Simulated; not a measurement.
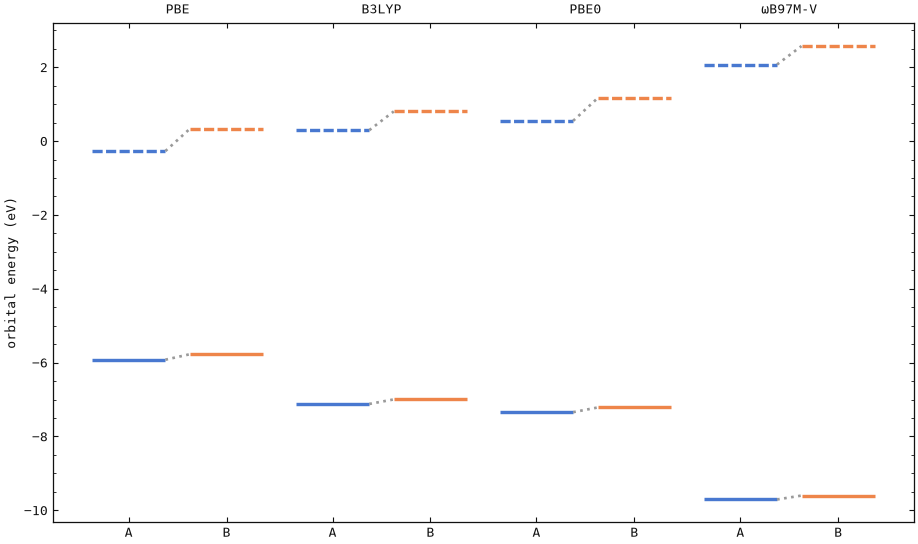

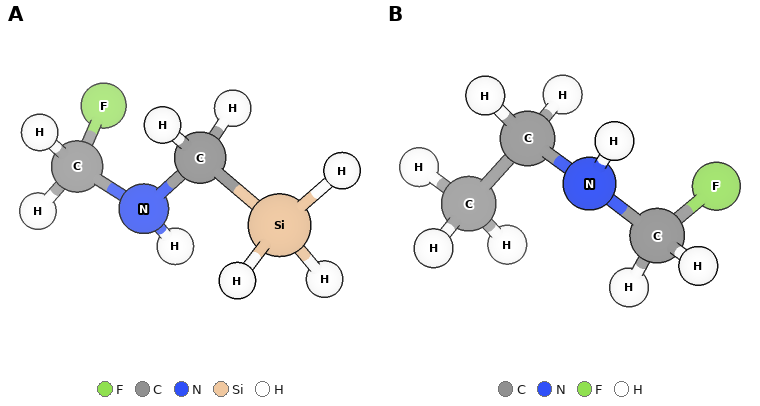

One change: A, C₂H₈FNSi (SMILES FCNC[SiH3]), becomes B, C₃H₈FN (SMILES CCNCF). SiH₃ on C is replaced by CH₃. HOMO (solid) and LUMO (dashed) computed in def2-TZVPP at PBE0-D4/def2-TZVP geometries, both minima by their frequencies, gas phase. Empty levels above zero depend strongly on the basis.

> What does the change do to HOMO and LUMO?

PBE: the HOMO rises by 0.15 eV, the LUMO rises by 0.60 eV, and the separation goes from 5.65 to 6.11 eV. B3LYP: the HOMO rises by 0.12 eV, the LUMO rises by 0.51 eV, and the separation goes from 7.42 to 7.80 eV. PBE0: the HOMO rises by 0.13 eV, the LUMO rises by 0.61 eV, and the separation goes from 7.89 to 8.38 eV. ωB97M-V: the HOMO rises by 0.11 eV, the LUMO rises by 0.50 eV, and the separation goes from 11.78 to 12.17 eV.

> Do the functionals agree on the effect?

They agree on the direction for both levels; the HOMO shift lies between 0.11 and 0.15 eV and the LUMO shift between 0.50 and 0.61 eV, while the separations themselves differ by up to 6.1 eV between functionals.

Known limits of this run: one conformer of each flexible molecule.
